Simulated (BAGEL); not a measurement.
# triplet C4H5N at 4 levels

Aim: a comparison of 4 runs (UHF/STO-3G, UHF/3-21G, ROHF/6-31G*, ROHF/cc-pVDZ) of triplet C4H5N. 

The calculation is run with BAGEL 1.2.2.

## Step 1: The structure to begin with

The species is C4H5N (10 atoms), meant as a triplet with charge 0. As SMILES of the parent species, `C/C=C/C#N`. The shape is that of a PBE0-D4/def2-TZVP optimisation. That shape belongs to the parent species and isn't relaxed for this state.

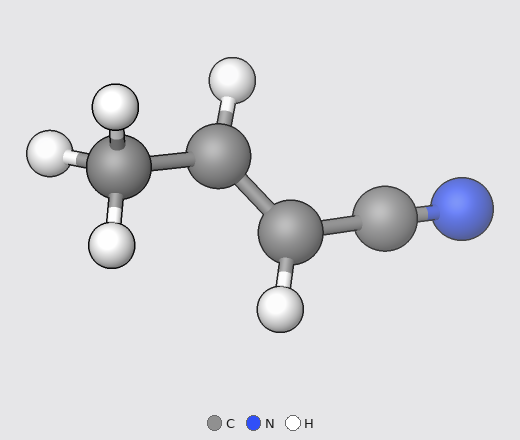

Viewed from a chosen angle; carbon grey, nitrogen blue, hydrogen white.

## Step 2: A single-point energy at UHF/STO-3G (density fitting with cc-pvqz-jkfit) (run 1)

File input.json:

```json
{ "bagel" : [

{
  "title" : "molecule",
  "basis" : "sto-3g",
  "df_basis" : "cc-pvqz-jkfit",
  "angstrom" : "true",
  "geometry" : [
    { "atom" : "C", "xyz" : [   -0.671820,   -1.304830,    0.459770 ] },
    { "atom" : "C", "xyz" : [   -0.394790,    0.111030,    0.117550 ] },
    { "atom" : "C", "xyz" : [    0.766730,    0.556490,   -0.362690 ] },
    { "atom" : "C", "xyz" : [    0.990080,    1.923780,   -0.677640 ] },
    { "atom" : "N", "xyz" : [    1.190610,    3.028220,   -0.938870 ] },
    { "atom" : "H", "xyz" : [   -0.953280,   -1.396560,    1.513360 ] },
    { "atom" : "H", "xyz" : [   -1.519710,   -1.680820,   -0.121100 ] },
    { "atom" : "H", "xyz" : [    0.190730,   -1.945580,    0.272300 ] },
    { "atom" : "H", "xyz" : [   -1.198750,    0.826070,    0.272020 ] },
    { "atom" : "H", "xyz" : [    1.600210,   -0.117820,   -0.534690 ] }
  ]
},
{
  "title" : "uhf",
  "nopen" : 2
},
{
  "title" : "print",
  "file" : "orbitals.molden",
  "orbitals" : "true"
}

]}
```

Started as:

```
BAGEL_NUM_THREADS=1 BAGEL input.json > input.out
```

The log of the run:

```text
* using 1 threads per process

  ===============================================================
  ===============================================================

  *** Geometry ***

  { "atom" : "C", "xyz" : [     -1.269556,     -2.465771,      0.868839 ] },
  { "atom" : "C", "xyz" : [     -0.746045,      0.209816,      0.222137 ] },
  { "atom" : "C", "xyz" : [      1.448910,      1.051614,     -0.685385 ] },
  { "atom" : "C", "xyz" : [      1.870980,      3.635417,     -1.280554 ] },
  { "atom" : "N", "xyz" : [      2.249927,      5.722506,     -1.774207 ] },
  { "atom" : "H", "xyz" : [     -1.801438,     -2.639116,      2.859836 ] },
  { "atom" : "H", "xyz" : [     -2.871836,     -3.176289,     -0.228846 ] },
  { "atom" : "H", "xyz" : [      0.360427,     -3.676613,      0.514572 ] },
  { "atom" : "H", "xyz" : [     -2.265309,      1.561046,      0.514043 ] },
  { "atom" : "H", "xyz" : [      3.023959,     -0.222648,     -1.010418 ] },

  Number of auxiliary basis functions:      785

  Since a DF basis is specified, we compute 2- and 3-index integrals:
    o Being stored without compression. Storage requirement is 0.006 GB

  Number of basis functions:       30
  Number of electrons      :       36

    * METHOD: MOLECULE                             1.20

  *** Open-shell HF ***

  === Nuclear Repulsion ===
   139.0934830111

      * DIIS with orbital gradients will be used.

  === UHF iteration (sto-3g) ===
      0       -205.89735546          0.04503201           0.08
      1       -205.98138911          0.04096639           0.08
      2       -206.02737294          0.03374740           0.08
      3       -206.09224736          0.00248050           0.08
      4       -206.09792712          0.00123051           0.08
      5       -206.10023275          0.00030450           0.08
[... 15 lines of this table left out ...]
     21       -206.10350954          0.00000002           0.08
     22       -206.10350954          0.00000001           0.09
    * SCF iteration converged.

    * S^2 (UHF) is 2.2510

    * Permanent dipole moment:
           (    0.248040,     1.132269,    -0.282607) a.u.

    * METHOD: UHF                                  2.05

    * METHOD: PRINT                                0.00

  ===============================================================
```

Run time: 3.6 s. Hardware: 1 thread of Intel Xeon Platinum 8259CL at 2.50GHz (Skylake/Cascade Lake), shared host; peak memory 0.08 GiB.

## Step 3: A single-point energy at UHF/3-21G (density fitting with cc-pvqz-jkfit) (run 2)

File hf.json:

```json
{ "bagel" : [

{
  "title" : "molecule",
  "basis" : "3-21g",
  "df_basis" : "cc-pvqz-jkfit",
  "angstrom" : true,
  "geometry" : [
    { "atom" : "C", "xyz" : [   -0.671820,   -1.304830,    0.459770 ] },
    { "atom" : "C", "xyz" : [   -0.394790,    0.111030,    0.117550 ] },
    { "atom" : "C", "xyz" : [    0.766730,    0.556490,   -0.362690 ] },
    { "atom" : "C", "xyz" : [    0.990080,    1.923780,   -0.677640 ] },
    { "atom" : "N", "xyz" : [    1.190610,    3.028220,   -0.938870 ] },
    { "atom" : "H", "xyz" : [   -0.953280,   -1.396560,    1.513360 ] },
    { "atom" : "H", "xyz" : [   -1.519710,   -1.680820,   -0.121100 ] },
    { "atom" : "H", "xyz" : [    0.190730,   -1.945580,    0.272300 ] },
    { "atom" : "H", "xyz" : [   -1.198750,    0.826070,    0.272020 ] },
    { "atom" : "H", "xyz" : [    1.600210,   -0.117820,   -0.534690 ] }
  ]
},
{ "title" : "uhf", "nopen" : 2 },
{ "title" : "print", "file" : "orbitals.molden", "orbitals" : true }

]}
```

Started as:

```
BAGEL_NUM_THREADS=1 BAGEL hf.json > hf.out
```

The log of the run:

```text
* using 1 threads per process

  ===============================================================
  ===============================================================

  *** Geometry ***

  { "atom" : "C", "xyz" : [     -1.269556,     -2.465771,      0.868839 ] },
  { "atom" : "C", "xyz" : [     -0.746045,      0.209816,      0.222137 ] },
  { "atom" : "C", "xyz" : [      1.448910,      1.051614,     -0.685385 ] },
  { "atom" : "C", "xyz" : [      1.870980,      3.635417,     -1.280554 ] },
  { "atom" : "N", "xyz" : [      2.249927,      5.722506,     -1.774207 ] },
  { "atom" : "H", "xyz" : [     -1.801438,     -2.639116,      2.859836 ] },
  { "atom" : "H", "xyz" : [     -2.871836,     -3.176289,     -0.228846 ] },
  { "atom" : "H", "xyz" : [      0.360427,     -3.676613,      0.514572 ] },
  { "atom" : "H", "xyz" : [     -2.265309,      1.561046,      0.514043 ] },
  { "atom" : "H", "xyz" : [      3.023959,     -0.222648,     -1.010418 ] },

  Number of auxiliary basis functions:      785

  Since a DF basis is specified, we compute 2- and 3-index integrals:
    o Being stored without compression. Storage requirement is 0.019 GB

  Number of basis functions:       55
  Number of electrons      :       36

    * METHOD: MOLECULE                             0.79

  *** Open-shell HF ***

  === Nuclear Repulsion ===
   139.0934830111

      * DIIS with orbital gradients will be used.

  === UHF iteration (3-21g) ===
      0       -207.33796351          0.04512502           0.25
      1       -207.43673715          0.03663163           0.16
      2       -207.46062468          0.03365751           0.16
      3       -207.52530791          0.00234021           0.16
      4       -207.52988837          0.00099953           0.16
      5       -207.53104051          0.00039690           0.18
[... 19 lines of this table left out ...]
     25       -207.53305430          0.00000001           0.16
     26       -207.53305430          0.00000001           0.16
    * SCF iteration converged.

    * S^2 (UHF) is 2.1799

    * Permanent dipole moment:
           (    0.338768,     1.450983,    -0.369436) a.u.

    * METHOD: UHF                                  4.89

    * METHOD: PRINT                                0.01

  ===============================================================
```

Wall time 6.3 s (1 thread of Intel Xeon Platinum 8259CL at 2.50GHz (Skylake/Cascade Lake), shared host); peak memory 0.11 GiB.

Run 3 isn't shown in full; the table further down has it.

## Step 4: A single-point energy at ROHF/cc-pVDZ (density fitting with cc-pvqz-jkfit) (run 4)

File hf.json:

```json
{ "bagel": [

{
  "title": "molecule",
  "basis": "cc-pvdz.json",
  "df_basis": "cc-pvqz-jkfit",
  "angstrom": true,
  "geometry": [
    { "atom": "C", "xyz": [      -0.671820,      -1.304830,       0.459770 ] },
    { "atom": "C", "xyz": [      -0.394790,       0.111030,       0.117550 ] },
    { "atom": "C", "xyz": [       0.766730,       0.556490,      -0.362690 ] },
    { "atom": "C", "xyz": [       0.990080,       1.923780,      -0.677640 ] },
    { "atom": "N", "xyz": [       1.190610,       3.028220,      -0.938870 ] },
    { "atom": "H", "xyz": [      -0.953280,      -1.396560,       1.513360 ] },
    { "atom": "H", "xyz": [      -1.519710,      -1.680820,      -0.121100 ] },
    { "atom": "H", "xyz": [       0.190730,      -1.945580,       0.272300 ] },
    { "atom": "H", "xyz": [      -1.198750,       0.826070,       0.272020 ] },
    { "atom": "H", "xyz": [       1.600210,      -0.117820,      -0.534690 ] }
  ]
},

{
  "title": "rohf",
  "nopen": 2
},

{
  "title": "print",
  "file": "orbitals.molden",
  "orbitals": true
}

]}
```

The basis set cc-pVDZ is read from a file made from the Basis Set Exchange's data (not shown).

Started as:

```
BAGEL_NUM_THREADS=1 BAGEL hf.json > hf.out
```

The log of the run:

```text
* using 1 threads per process

  ===============================================================
  ===============================================================

  *** Geometry ***

  { "atom" : "C", "xyz" : [     -1.269556,     -2.465771,      0.868839 ] },
  { "atom" : "C", "xyz" : [     -0.746045,      0.209816,      0.222137 ] },
  { "atom" : "C", "xyz" : [      1.448910,      1.051614,     -0.685385 ] },
  { "atom" : "C", "xyz" : [      1.870980,      3.635417,     -1.280554 ] },
  { "atom" : "N", "xyz" : [      2.249927,      5.722506,     -1.774207 ] },
  { "atom" : "H", "xyz" : [     -1.801438,     -2.639116,      2.859836 ] },
  { "atom" : "H", "xyz" : [     -2.871836,     -3.176289,     -0.228846 ] },
  { "atom" : "H", "xyz" : [      0.360427,     -3.676613,      0.514572 ] },
  { "atom" : "H", "xyz" : [     -2.265309,      1.561046,      0.514043 ] },
  { "atom" : "H", "xyz" : [      3.023959,     -0.222648,     -1.010418 ] },

  Number of auxiliary basis functions:      785

  Since a DF basis is specified, we compute 2- and 3-index integrals:
    o Being stored without compression. Storage requirement is 0.057 GB

  Number of basis functions:       95
  Number of electrons      :       36

    * METHOD: MOLECULE                             1.03

  *** Open-shell HF ***

  === Nuclear Repulsion ===
   139.0934830111

      * DIIS with orbital gradients will be used.

  === ROHF iteration (cc-pvdz.json) ===
      0       -208.46606299          0.02855362           0.36
      1       -208.59837581          0.02316600           0.31
      2       -208.61678220          0.02011320           0.32
      3       -208.69391760          0.00267991           0.31
      4       -208.69603298          0.00111207           0.31
      5       -208.69713462          0.00083369           0.31
      6       -208.69798481          0.00052760           0.35
      7       -208.69841608          0.00017850           0.31
      8       -208.69871904          0.00006742           0.31
      9       -208.69879875          0.00003462           0.35
     10       -208.69876072          0.00001494           0.31
     11       -208.69876993          0.00000894           0.32
     12       -208.69876914          0.00000468           0.31
     13       -208.69877337          0.00000170           0.34
     14       -208.69877237          0.00000060           0.31
     15       -208.69877212          0.00000021           0.31
     16       -208.69877201          0.00000008           0.33
     17       -208.69877198          0.00000003           0.32
     18       -208.69877201          0.00000001           0.31
    * SCF iteration converged.

    * S^2 (ROHF) is 2.0000

    * Permanent dipole moment:
           (    0.393436,     1.623436,    -0.418341) a.u.

    * METHOD: ROHF                                 6.46

    * METHOD: PRINT                                0.02

  ===============================================================
```

Wall time 8.1 s (1 thread of Intel Xeon Platinum 8259CL at 2.50GHz (Skylake/Cascade Lake), shared host); peak memory 0.19 GiB.

## Step 5: The series

| run | level | energy (Eh) | dipole moment (D) | ⟨S²⟩ | wall time |
| --- | --- | --- | --- | --- | --- |
| 1 | UHF/STO-3G (density fitting with cc-pvqz-jkfit) | -206.103510 | 3.03 | 2.251 | 3.6 s |
| 2 | UHF/3-21G (density fitting with cc-pvqz-jkfit) | -207.533054 | 3.90 | 2.180 | 6.3 s |
| 3 | ROHF/6-31G* (density fitting with cc-pvqz-jkfit, spherical functions) | -208.680996 | 4.43 | 2.000 | 8.1 s |
| 4 | ROHF/cc-pVDZ (density fitting with cc-pvqz-jkfit) | -208.698772 | 4.38 | 2.000 | 8.1 s |

## Step 6: Summary of results

| quantity | value |
| --- | --- |
| run 4: total energy | -208.69877 Eh |
| run 4: dipole moment | 4.38 D |
| run 4: ⟨S²⟩ | 2.000 |

In words: The dipole moment (its size) runs from 3.03 D (UHF/STO-3G) to 4.43 D (ROHF/6-31G*). The two ends differ in method and basis. In run 1 the basis is minimal, so the values are rough. Spin contamination of the reference: run 1 ⟨S²⟩ = 2.25, run 2 ⟨S²⟩ = 2.18. All runs together took 26 s, the longest 8.1 s.
